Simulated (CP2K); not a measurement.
**As4 (arsenic tetramer): PBE/DZVP-MOLOPT-SR-GTH (core potential)**

What is the vertical ionisation energy of As4 (arsenic tetramer) at PBE/DZVP-MOLOPT-SR-GTH (core potential)? 

The results are computed with CP2K 2026.2.

1 further run of the same task is left out (set aside as unsound or not needed). Runs told in other sessions of the task aren't counted.

## (1) Starting point

As4 has 4 atoms, charge 0, and is taken as a singlet. As SMILES, `[As]12[As]3[As]1[As]23`. The coordinates come from a PBE0-D4/def2-TZVP relaxation.

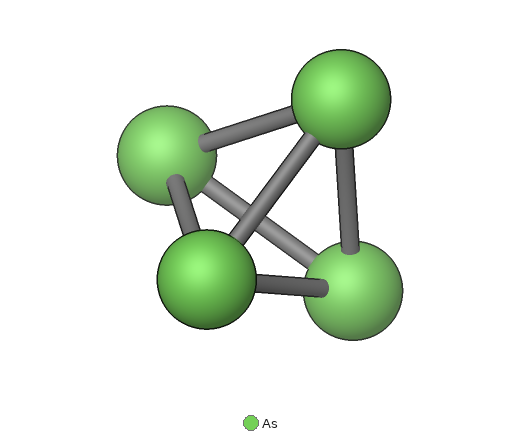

The structure, seen from a chosen angle (arsenic green).

## (2) A single-point energy at PBE/DZVP-MOLOPT-SR-GTH (core potential)

qs.inp

```
&GLOBAL
  PROJECT qs
  RUN_TYPE ENERGY
  PRINT_LEVEL MEDIUM
&END GLOBAL

&FORCE_EVAL
  METHOD Quickstep
  &DFT
    BASIS_SET_FILE_NAME BASIS_MOLOPT
    POTENTIAL_FILE_NAME GTH_POTENTIALS
    &QS
      METHOD GPW
      EPS_DEFAULT 1.0E-10
    &END QS
    &MGRID
      CUTOFF 400
      REL_CUTOFF 50
      NGRIDS 4
    &END MGRID
    &POISSON
      PERIODIC NONE
      POISSON_SOLVER MULTIPOLE
    &END POISSON
    &SCF
      SCF_GUESS ATOMIC
      EPS_SCF 1.0E-06
      MAX_SCF 40
      &OT
        MINIMIZER CG
        PRECONDITIONER FULL_ALL
      &END OT
      &OUTER_SCF
        EPS_SCF 1.0E-06
        MAX_SCF 8
      &END OUTER_SCF
    &END SCF
    &XC
      &XC_FUNCTIONAL PBE
      &END XC_FUNCTIONAL
    &END XC
    &PRINT
      &MOMENTS
        PERIODIC F
        REFERENCE COM
        MAX_MOMENT 1
      &END MOMENTS
      &MO_CUBES
        NLUMO 1
        NHOMO -1
        WRITE_CUBE F
      &END MO_CUBES
      &HIRSHFELD OFF
      &END HIRSHFELD
    &END PRINT
  &END DFT
  &SUBSYS
    &CELL
      ABC 9.3 9.3 9
      PERIODIC NONE
    &END CELL
    &COORD
      As     5.139860     3.490585     5.490735
      As     4.486650     5.809415     5.219425
      As     3.488400     4.097515     3.822925
      As     5.811600     4.715265     3.509265
    &END COORD
    &KIND As
      BASIS_SET DZVP-MOLOPT-SR-GTH-q5
      POTENTIAL GTH-PBE-q5
    &END KIND
  &END SUBSYS
&END FORCE_EVAL
```

On the command line:

```
$ OMP_NUM_THREADS=1 cp2k.psmp -i qs.inp -o qs.out
```

What it wrote:

```text
CP2K| version string:                                       CP2K version 2026.2
[...]
 GLOBAL| Method name                                                        CP2K
[...]
 GLOBAL| Run type                                                         ENERGY
[...]
 DFT| Spin restricted Kohn-Sham (RKS) calculation                            RKS
 DFT| Multiplicity                                                             1
[...]
 DFT| Charge                                                                   0
[...]
 FUNCTIONAL| PBE:
 QS| Method:                                                                 GPW
[...]
 QS| Density cutoff [a.u.]:                                                200.0
[...]
 QS| Relative density cutoff [a.u.]:                                        25.0
[...]
                             - Atoms:                                          4
[...]
                             - Spherical basis functions:                     52
[...]
 Number of electrons:                                                         20
[...]
     1 OT CG       0.15E+00    1.6     0.17819270       -24.0544341183 -2.41E+01
[...]
    30 OT CG       0.10E+00    1.7     0.00000095       -25.1958544497 -4.71E-11
  *** SCF run converged in    30 steps ***
[...]
  Overlap energy of the core charge distribution:               0.00000001529873
  Self energy of the core charge distribution:                -54.24899841805349
  Core Hamiltonian energy:                                     12.16957251501339
  Hartree energy:                                              23.13748091938535
  Exchange-correlation energy:                                 -6.25390948137214
  Total energy:                                               -25.19585444972817
[...]
                     Mulliken Population Analysis
 #  Atom  Element  Kind  Atomic population                           Net charge
       1     As       1          5.000382                             -0.000382
       2     As       1          4.999607                              0.000393
       3     As       1          4.999866                              0.000134
       4     As       1          5.000146                             -0.000146
 # Total charge                             20.000000                 -0.000000
[...]
  Dipole moment [Debye]
    X= -0.4588263E-02 Y=  0.6499953E-02 Z= -0.2952123E-03  Total=      0.0079617
[...]
 HOMO - LUMO gap [eV] :    4.305385
 ENERGY| Total FORCE_EVAL ( QS ) energy [hartree]            -25.195854449728170
[...]
```

It took 86 s on 1 thread of Arm Neoverse N1, shared host; peak memory 0.72 GiB.

## (3) The doublet cation

qs.inp, as its differences from that of step 2:

```diff
@@ -5,5 +5,4 @@
 &END GLOBAL
-
 &FORCE_EVAL
-  METHOD Quickstep
+  METHOD QUICKSTEP
   &DFT
@@ -11,2 +10,5 @@
     POTENTIAL_FILE_NAME GTH_POTENTIALS
+    CHARGE 1
+    MULTIPLICITY 2
+    UKS T
     &QS
@@ -15,2 +17,3 @@
     &END QS
+    # plane-wave cutoff in Ry
     &MGRID
@@ -20,2 +23,3 @@
     &END MGRID
+    # isolated system
     &POISSON
@@ -24,8 +28,9 @@
     &END POISSON
+    # self-consistent field
     &SCF
       SCF_GUESS ATOMIC
-      EPS_SCF 1.0E-06
+      EPS_SCF 1.0E-05
       MAX_SCF 40
       &OT
-        MINIMIZER CG
+        MINIMIZER DIIS
         PRECONDITIONER FULL_ALL
@@ -33,6 +38,7 @@
       &OUTER_SCF
-        EPS_SCF 1.0E-06
-        MAX_SCF 8
+        EPS_SCF 1.0E-05
+        MAX_SCF 2
       &END OUTER_SCF
     &END SCF
+    # exchange and correlation
     &XC
@@ -48,3 +54,3 @@
       &MO_CUBES
-        NLUMO 1
+        NLUMO 2
         NHOMO -1
@@ -56,3 +62,5 @@
   &END DFT
+  # atoms, cell and kinds
   &SUBSYS
+    # vacuum box
     &CELL
```

On the command line:

```
$ OMP_NUM_THREADS=1 cp2k.psmp qs.inp > qs.out
```

What it wrote:

```text
CP2K| version string:                                       CP2K version 2026.2
[...]
 GLOBAL| Method name                                                        CP2K
[...]
 GLOBAL| Run type                                                         ENERGY
[...]
 DFT| Spin unrestricted (spin-polarized) Kohn-Sham calculation               UKS
 DFT| Multiplicity                                                             2
[...]
 DFT| Charge                                                                   1
[...]
 FUNCTIONAL| PBE:
 QS| Method:                                                                 GPW
[...]
 QS| Density cutoff [a.u.]:                                                200.0
[...]
 QS| Relative density cutoff [a.u.]:                                        25.0
[...]
                             - Atoms:                                          4
[...]
                             - Spherical basis functions:                     52
[...]
 Number of electrons:                                                         10
[...]
     1 OT DIIS     0.15E+00    2.9     0.10751977       -23.5833283790 -2.36E+01
[...]
    32 OT DIIS     0.15E+00    3.0     0.00000986       -24.8886418428 -3.99E-08
  *** SCF run converged in    32 steps ***
[...]
  Overlap energy of the core charge distribution:               0.00000001529873
  Self energy of the core charge distribution:                -54.24899841805349
  Core Hamiltonian energy:                                     11.93577934363023
  Hartree energy:                                              23.39896905788524
  Exchange-correlation energy:                                 -5.97439184160212
  Total energy:                                               -24.88864184284141
[...]
                     Mulliken Population Analysis
 #  Atom  Element  Kind  Atomic population (alpha,beta) Net charge  Spin moment
       1     As       1         2.500221     2.250723     0.249056     0.249498
       2     As       1         2.499729     2.249087     0.251184     0.250642
       3     As       1         2.499948     2.249480     0.250572     0.250469
       4     As       1         2.500102     2.250710     0.249188     0.249392
 # Total charge and spin       10.000000     9.000000     1.000000     1.000000
[...]
  Dipole moment [Debye]
    X= -0.6489067E-02 Y=  0.7877942E-02 Z=  0.9291811E-03  Total=      0.0102486
[...]
 HOMO - LUMO gap [eV] :    0.039037
 ENERGY| Total FORCE_EVAL ( QS ) energy [hartree]            -24.888641842841409
[...]
```

It took 1.7 min on 1 thread of Arm Neoverse N1, shared host; peak memory 0.92 GiB.

## (4) Results

Level: PBE/DZVP-MOLOPT-SR-GTH (core potential).

| quantity | value |
| --- | --- |
| singlet As4: total energy | -25.19585 Eh |
| singlet As4: dipole moment | 0.01 D |
| singlet As4: HOMO energy | -5.54 eV |
| singlet As4: LUMO energy | -1.24 eV |
| singlet As4: HOMO–LUMO gap | 4.31 eV |
| doublet cation: total energy | -24.88864 Eh |
| doublet cation: HOMO energy (highest over α and β) | -11.21 eV |
| doublet cation: LUMO energy (lowest over α and β) | -11.18 eV |
| doublet cation: ⟨S²⟩ | 0.753 |
| vertical ionisation energy (to the doublet cation) | 8.360 eV |

What this shows: Removing an electron at fixed nuclei costs 8.36 eV (807 kJ/mol). The negative HOMO energy of the first species, 5.54 eV, lies 2.82 eV below that difference.
